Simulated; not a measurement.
# NClO: single-point calculation

NClO, computed with wB97X-V/def2-SVP, RKS.

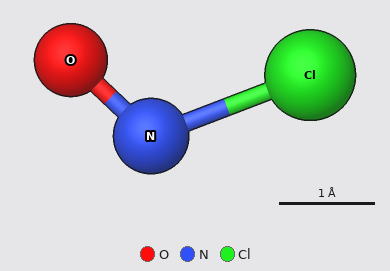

The input geometry (ball-and-stick view, seen on its broad side).

Summary

```tsv
quantity	value
outcome	converged
total energy	−589.717420 hartree
basis functions	46
SCF solution under orbital rotations	stable
hardware	1 thread of Intel Xeon @ 2.70GHz, 189 GiB of memory available, shared host
wall time	1.9 s
peak memory	0.12 GiB
```

Input
```yaml
crystal:
  periodic: [false, false, false]
  atoms:
    - {symbol: O, position_ang: [2.433530, 0.591680, 2.678260]}
    - {symbol: "N", position_ang: [1.860760, -0.137780, 3.380630]}
    - {symbol: Cl, position_ang: [2.324710, -0.072410, 5.111760]}
basis:
  gaussian:
    orbitals: def2-SVP
hamiltonian:
  xc: {name: wB97X-V}
```

Launch command:
```bash
dft run run.yaml --threads 1 --pin off --max-ram 2610MiB --events-out events.jsonl --progress --plain --runs-dir runs
```

Output
```
Functional definition: wB97X-V
  name "wB97X-V"
  parameter omega = 0.3/bohr
  parameter cx = 0.167
  parameter cx1 = 0.603
  parameter cx2 = 1.194
  parameter css0 = 0.556
  parameter css1 = -0.257
  parameter cos0 = 1.219
  parameter cos1 = -1.850
  parameter b = 6.0
  parameter c = 0.01
  exchange = spin_sum(e_x_unif_sr(omega)*poly(b97_u_x, 1 - cx, cx1, cx2)) + cx*exact_x_sr(omega) + exact_x_lr(omega)
  correlation = spin_sum(e_c_pw_same_spin*poly(b97_u_same, css0, css1))
      + integral(e_c_pw_opposite_spin*poly(b97_u_opposite, cos0, cos1)) + vv10(b, c)
431 factors; integrals over basis functions are off by at most 1.1e-3 eV
84 factors; integrals over basis functions are off by at most 2.2e-5 eV
mean field evaluation 1: about -16045.2990 eV, gradient 3.1e1 eV
mean field evaluation 2: about -16043.6680 eV, gradient 4.6e1 eV
mean field evaluation 4: about -16047.0188 eV, gradient 1.9e0 eV
mean field evaluation 8: about -16047.0282 eV, gradient 1.3e-1 eV
mean field evaluation 16: about -16047.0285 eV, gradient 2.8e-5 eV
mean field -16047.02850330 eV, -589.7174204298 hartree, gradient 2.7e-5 eV, S^2 0.000000; 0 other end points of the search recorded, 0 dependent functions left out
reference -16047.02850271 eV, -589.7174204078 hartree; 16, 16 occupied and 30, 30 virtual orbitals, 431 factors
Total energy: -16047.02850271 eV, -589.7174204078 hartree
```
